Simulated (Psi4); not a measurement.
# O2F (SMILES [O]OF), step by step

Aim: a geometry optimisation (UMP2/aug-cc-pVDZ), then the harmonic vibrations, then the energy (UMP2/def2-TZVPP) of O2F. 

The results are computed with Psi4 1.11.

## (1) Starting point

O2F has 3 atoms, charge 0, and is taken as a doublet. As SMILES, `[O]OF`. Geometry: relaxed at GFN2-xTB. The run starts from this shape.

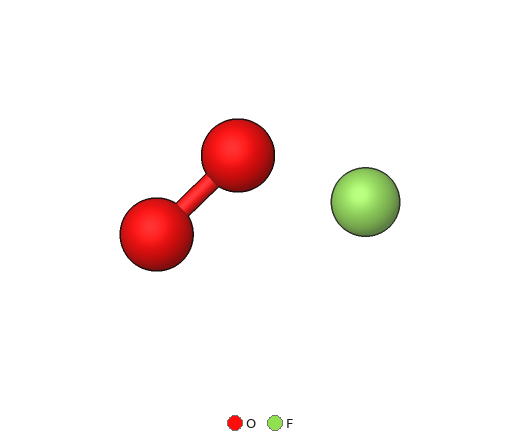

Viewed from a chosen angle; oxygen red, fluorine green.

## (2) A structure relaxation at UMP2/aug-cc-pVDZ (density fitting, density fitting for correlation) (run 1)

Contents of job.py:

```python
import psi4

psi4.set_memory('1600 MB')
psi4.set_num_threads(1)
psi4.core.set_output_file('fo2.out', False)

mol = psi4.geometry("""
0 2
O      1.79478628    -0.55293386     0.92893267
O      0.23562995     0.92010765     0.23054659
F     -2.03039734    -0.36715489    -1.15946036
units bohr
""")

psi4.set_options({
    'basis': 'aug-cc-pVDZ',
    'reference': 'uhf',
    'geom_maxiter': 60,
    'freeze_core': True,
})

E = psi4.optimize('mp2', molecule=mol)
print('E =', round(E, 9))
print(mol.to_string(dtype='xyz', units='Angstrom'))
```

The run is started by

```bash
$ python job.py
```

fo2.out:

```text
[...]
  Running in cs symmetry.
[...]
  Nuclear repulsion =   69.253937779577200
[...]
  Multiplicity = 2
[...]
  Nalpha       = 13
  Nbeta        = 12
[...]
    Number of basis functions: 69
[...]
   @DF-UHF iter   1:  -248.78893140809060   -7.22340e-01   1.03486e-02 ADIIS/DIIS
[...]
	Warning: cc_lambda option is changed to TRUE
	For this residual convergence, default PCG convergence is:     1.00e-07
[...]
	DF-SCS-MP2 Total Energy (a.u.)     :  -249.51442668356705
	DF-SOS-MP2 Total Energy (a.u.)     :  -249.50287025787091
[...]
	Warning: cc_lambda option is changed to TRUE
	For this residual convergence, default PCG convergence is:     1.00e-07
[...]
	Warning: cc_lambda option is changed to TRUE
	For this residual convergence, default PCG convergence is:     1.00e-07
[...]
	Warning: cc_lambda option is changed to TRUE
	For this residual convergence, default PCG convergence is:     1.00e-07
[...]
	Warning: cc_lambda option is changed to TRUE
	For this residual convergence, default PCG convergence is:     1.00e-07
[...]
   @DF-UHF iter  25:  -248.90729761949734   -1.13687e-13   8.08516e-11 DIIS
[...]
   @S^2 Observed:                7.683643371E-01
[...]
    Orbital Energies [Eh]
    ---------------------
    Alpha Occupied:
       1Ap   -26.280679     2Ap   -20.915324     3Ap   -20.848373
       4Ap    -1.862877     5Ap    -1.501335     6Ap    -1.226287
       1App   -0.965292     7Ap    -0.878808     8Ap    -0.832719
       2App   -0.636111     9Ap    -0.594485     3App   -0.582390
      10Ap    -0.515132
    Alpha Virtual:
      11Ap    -0.030326    12Ap     0.112143    13Ap     0.138766
       4App    0.163126    14Ap     0.172846    15Ap     0.225802
       5App    0.227984    16Ap     0.242064     6App    0.306892
      17Ap     0.313401    18Ap     0.346784    19Ap     0.381492
[...]
  @DF-UHF Final Energy:  -248.90729761949734
   => Energetics <=
    Nuclear Repulsion Energy =             66.4682471289656576
    One-Electron Energy =                -476.6318908001793488
    Two-Electron Energy =                 161.2563460517163207
    Total Energy =                       -248.9072976194973421
  UHF NO Occupations:
  HONO-2 :   10 Ap 1.9972452
  HONO-1 :    2App 1.9954499
[...]
 Multipole Moments:
 ------------------------------------------------------------------------------------
     Multipole            Electronic (a.u.)      Nuclear  (a.u.)        Total (a.u.)
 ------------------------------------------------------------------------------------
 L = 1.  Multiply by 2.5417464519 to convert [e a0] to [Debye]
 Dipole X            :          0.1398810            1.2197344            1.3596154
 Dipole Y            :          0.1068463            0.1987588            0.3056051
 Dipole Z            :          0.0000000            0.0000000            0.0000000
 Magnitude           :                                                    1.3935382
[...]
	Warning: cc_lambda option is changed to TRUE
	For this residual convergence, default PCG convergence is:     1.00e-07
[...]
	DF-SCS-MP2 Total Energy (a.u.)     :  -249.52216546195712
	DF-SOS-MP2 Total Energy (a.u.)     :  -249.50968230872735
	DF-SCS(N)-MP2 Total Energy (a.u.)  :  -249.21786952694538
[...]
	DF-MP2 Total Energy (a.u.)         :  -249.54713176841659
[...]
    Final optimized geometry and variables:
    Molecular point group: cs
    Full point group: Cs
    Geometry (in Bohr), charge = 0, multiplicity = 2:
    O            2.247598994421    -0.486951577862     0.000000000000
    O            0.637129542073     0.957025405451     0.000000000000
    F           -2.428677097051    -0.395759089476     0.000000000000
[...]
```

Standard output:

```text
Some dependencies such as QCElemental have not yet finished migration to pydantic v2. If issues are encountered please downgrade pydantic or upgrade QCElemental as appropriate
	Energy has increased in a minimization.
	Energy ratio indicates iffy step.
	Intrafrag trust radius decreased to   0.25.
Optimizer: Optimization complete!
E = -249.547131768
3
0 2 FO2
O                     1.189378166572    -0.257683677704     0.000000000000
O                     0.337154433910     0.506436034597     0.000000000000
F                    -1.285200571835    -0.209426691066     0.000000000000
```

Run time: 21 s. Hardware: 1 thread of AMD EPYC 9R45 (Zen 5), shared host; peak memory 0.65 GiB.

## (3) The harmonic vibrations at UMP2/aug-cc-pVDZ (density fitting, density fitting for correlation) (run 2)

Contents of fo2.xyz:

```xyz
3
FO2
O      0.990168    -0.267951     0.516542
O      0.208659     0.492687     0.168923
F     -1.179154    -0.219914    -0.674089
```

Contents of fo2.py:

```python
import psi4

psi4.set_memory(1600000000)
psi4.set_num_threads(1)
psi4.set_output_file('output.dat', False)

with open('fo2.xyz') as f:
    atoms = ''.join(f.readlines()[2:])
molecule = psi4.geometry('0 2\n' + atoms + '')

psi4.set_options(dict(reference='uhf', t=400.0, freeze_core=True))

energy_value, wavefunction = psi4.frequencies("mp2/aug-cc-pVDZ", return_wfn=True)
print(f'total energy {energy_value:.8f} hartree = {energy_value * 27.211386:.5f} eV')
print('wavenumbers / cm^-1:', wavefunction.frequencies().np.round(1))
for k in ('ZPVE', 'ENTHALPY', 'GIBBS FREE ENERGY'):
    print(f'{k}: {psi4.variable(k):.8f} Eh')
```

The run is started by

```bash
$ python fo2.py
```

output.dat, cut to the lines that bear on the results:

```text
[...]
  Running in cs symmetry.
[...]
  Nuclear repulsion =   66.468237476100285
[...]
  Multiplicity = 2
[...]
  Nalpha       = 13
  Nbeta        = 12
[...]
    Number of basis functions: 69
[...]
   @DF-UHF iter   1:  -248.72110944807054   -6.76966e-01   1.21081e-02 ADIIS/DIIS
[...]
	DF-SCS-MP2 Total Energy (a.u.)     :  -249.52216547445457
	DF-SOS-MP2 Total Energy (a.u.)     :  -249.50968232704437
[...]
  Running in c1 symmetry.
[...]
   @DF-UHF iter  39:  -248.90729762424428   -1.13687e-13   5.00357e-11 DIIS
[...]
   @S^2 Observed:                7.683643707E-01
[...]
  @DF-UHF Final Energy:  -248.90729762424428
   => Energetics <=
    Nuclear Repulsion Energy =             66.4682318270000394
    One-Electron Energy =                -476.6318625191780711
    Two-Electron Energy =                 161.2563330679337241
    Total Energy =                       -248.9072976242442792
  UHF NO Occupations:
  HONO-2 :   11  A 1.9972452
  HONO-1 :   12  A 1.9954499
[...]
 Multipole Moments:
 ------------------------------------------------------------------------------------
     Multipole            Electronic (a.u.)      Nuclear  (a.u.)        Total (a.u.)
 ------------------------------------------------------------------------------------
 L = 1.  Multiply by 2.5417464519 to convert [e a0] to [Debye]
 Dipole X            :          0.1398784            1.2197342            1.3596126
 Dipole Y            :          0.1068457            0.1987590            0.3056047
 Dipole Z            :         -0.0001154           -0.0003895           -0.0005049
 Magnitude           :                                                    1.3935354
[...]
	DF-SCS-MP2 Total Energy (a.u.)     :  -249.52216547605275
	DF-SOS-MP2 Total Energy (a.u.)     :  -249.50968232952280
	DF-SCS(N)-MP2 Total Energy (a.u.)  :  -249.21786950283561
[...]
	DF-MP2 Total Energy (a.u.)         :  -249.54713176911270
[...]
  ==> Harmonic Vibrational Analysis <==
[...]
  Freq [cm^-1]                 337.9170            606.3834           2207.8965
[...]
  IR activ [km/mol]            52.0127             198.1152            733.3078
[...]
  Total E_0, Enthalpy at 0 [K]                                                         -249.53995054 [Eh]
[...]
  Total H, Enthalpy at  400.00 [K]                                                     -249.53387925 [Eh]
[...]
  Total G, Gibbs energy at  400.00 [K]                                                 -249.57555662 [Eh]
[...]
```

The script printed:

```text
Warning: used thermodynamics relations inappropriate for low-frequency modes: ['337.9170' '606.3834']
total energy -249.54713177 hartree = -6790.52333 eV
wavenumbers / cm^-1: [ 337.9  606.4 2207.9]
ZPVE: 0.00718123 Eh
ENTHALPY: -249.53387925 Eh
GIBBS FREE ENERGY: -249.57555662 Eh
```

Wall time 25 s (1 thread of AMD EPYC 9R45 (Zen 5), shared host); peak memory 0.64 GiB.

## (4) The energy at UMP2/def2-TZVPP (density fitting, density fitting for correlation) (run 3)

Contents of input.inp:

```
memory 1600 MB

molecule geom {
  0 2
  O
  O 1 1.144625
  F 2 1.773272 1 114.31055
}

set basis def2-TZVPP
set reference uhf
set num_frozen_docc 3

e_tot, wfn = energy('mp2', return_wfn=True)
print_variables()
```

The run is started by

```bash
$ psi4 input.inp input.out -n 1
```

input.out:

```text
[...]
  Running in cs symmetry.
[...]
  Nuclear repulsion =   66.468228447236712
[...]
  Multiplicity = 2
[...]
  Nalpha       = 13
  Nbeta        = 12
[...]
    Number of basis functions: 93
[...]
   @DF-UHF iter   1:  -248.78572334149041   -6.75043e-01   9.46171e-03 DIIS/ADIIS
[...]
   @DF-UHF iter  30:  -248.97787101472110   -4.17799e-12   6.52404e-09 DIIS
[...]
   @S^2 Observed:                7.679439614E-01
[...]
    Orbital Energies [Eh]
    ---------------------
    Alpha Occupied:
       1Ap   -26.261228     2Ap   -20.899210     3Ap   -20.834015
       4Ap    -1.849766     5Ap    -1.492725     6Ap    -1.218057
       1App   -0.961920     7Ap    -0.872024     8Ap    -0.828600
       2App   -0.633545     9Ap    -0.593261     3App   -0.580932
      10Ap    -0.509928
    Alpha Virtual:
      11Ap    -0.022078    12Ap     0.342943    13Ap     0.430227
       4App    0.467044    14Ap     0.514532    15Ap     0.544189
       5App    0.593613    16Ap     0.618469    17Ap     0.658802
       6App    0.786754    18Ap     0.789511    19Ap     0.827963
[...]
  @DF-UHF Final Energy:  -248.97787101472110
   => Energetics <=
    Nuclear Repulsion Energy =             66.4682284472367115
    One-Electron Energy =                -476.9752839276834493
    Two-Electron Energy =                 161.5291844657256490
    Total Energy =                       -248.9778710147211029
  UHF NO Occupations:
  HONO-2 :   10 Ap 1.9974066
  HONO-1 :    2App 1.9955685
[...]
 Multipole Moments:
 ------------------------------------------------------------------------------------
     Multipole            Electronic (a.u.)      Nuclear  (a.u.)        Total (a.u.)
 ------------------------------------------------------------------------------------
 L = 1.  Multiply by 2.5417464519 to convert [e a0] to [Debye]
 Dipole X            :         -0.1579300           -0.9622461           -1.1201761
 Dipole Y            :          0.0194485            0.7754605            0.7949090
 Dipole Z            :          0.0000000            0.0000000            0.0000000
 Magnitude           :                                                    1.3735628
[...]
```

Wall time 1.8 s (1 thread of AMD EPYC 9R45 (Zen 5), shared host); peak memory 0.21 GiB.

## (5) Results

```
               quantity                                                                value
run 1, UMP2/aug-cc-pVDZ  no result (a known fault or a wrong state: its values are left out)
run 2, UMP2/aug-cc-pVDZ  no result (a known fault or a wrong state: its values are left out)
 run 3, UMP2/def2-TZVPP  no result (a known fault or a wrong state: its values are left out)
```

In words: 3 of the 3 runs ended normally but are set aside, since settings or state are in doubt.
